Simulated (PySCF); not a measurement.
# C₄H₆N₂O₂Si: what the fields show

```yaml
atoms:
  - { symbol: O, position_ang: [1.4272, -1.5535, 0.3515] }
  - { symbol: C, position_ang: [1.6256, -0.3982, 0.0267] }
  - { symbol: O, position_ang: [2.8422, 0.1057, -0.1647] }
  - { symbol: C, position_ang: [0.5427, 0.5426, -0.1797] }
  - { symbol: C, position_ang: [0.4684, 1.8756, -0.5362] }
  - { symbol: N, position_ang: [-0.8280, 2.2719, -0.5818] }
  - { symbol: C, position_ang: [-1.5289, 1.2044, -0.2617] }
  - { symbol: N, position_ang: [-0.7602, 0.1122, -0.0027] }
  - { symbol: Si, position_ang: [-1.3185, -1.5324, 0.4849] }
  - { symbol: H, position_ang: [3.4713, -0.6118, 0.0055] }
  - { symbol: H, position_ang: [1.2962, 2.5484, -0.7572] }
  - { symbol: H, position_ang: [-2.6173, 1.1667, -0.2013] }
  - { symbol: H, position_ang: [-0.8606, -1.8737, 1.8532] }
  - { symbol: H, position_ang: [-2.7986, -1.3272, 0.5005] }
  - { symbol: H, position_ang: [-0.9795, -2.5472, -0.5415] }
```

Geometry: PBE0-D3(BJ)/def2-SVP.

All numbers below come from PBE0/pcSseg-1, SCF density, gas phase, non-relativistic (PySCF).

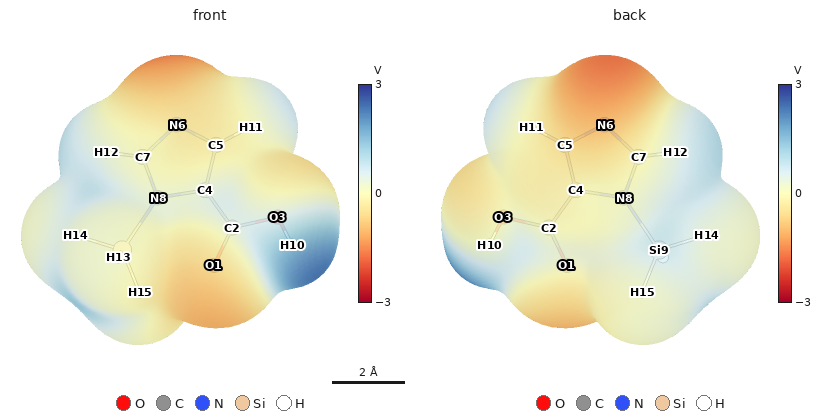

Figure 1. The electrostatic potential painted on the density surface at 0.001 e/bohr³, seen from the front and from behind; the colour scale runs from red (negative) to blue (positive).

Which sites attract a positive test charge, and which a negative one?

Answer. A positive charge is drawn to the negative regions and a negative charge to the positive ones. The most negative region (about −1.7 V) lies over N6, the most positive (about +2.3 V) over H10. N6 is a likely acceptor of a hydrogen bond.

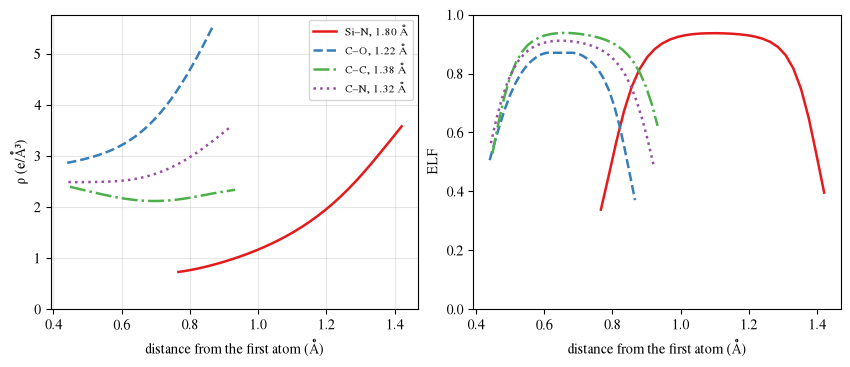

Figure 2. Electron density and ELF along straight lines between neighbouring atoms. The curves leave out the atomic cores.

Compare the contacts.

Answer. Si–N (1.80 Å): ρ is about 0.93 e/Å³ halfway; the ELF peaks at about 0.95 between the atoms: a polar covalent bond.
C–O (1.22 Å): the density is about 3.2 e/Å³ at the midpoint; the ELF peaks at about 0.85 between the atoms; a short, multiple covalent bond.
C–C (1.38 Å): ρ is about 2.1 e/Å³ halfway; the ELF peaks at about 0.95 between the atoms (a covalent bond).
C–N (1.32 Å): ρ at the midpoint is about 2.6 e/Å³; the ELF peaks at about 0.90 between the atoms, as expected for a covalent bond.

The PBE0/pcSseg-1 NMR shielding run behind this (15 atoms in its input) took 57 s (wall time) on one thread of Arm Neoverse V1, with a peak memory of 1 GiB. The host was shared with other jobs, which can slow a run.
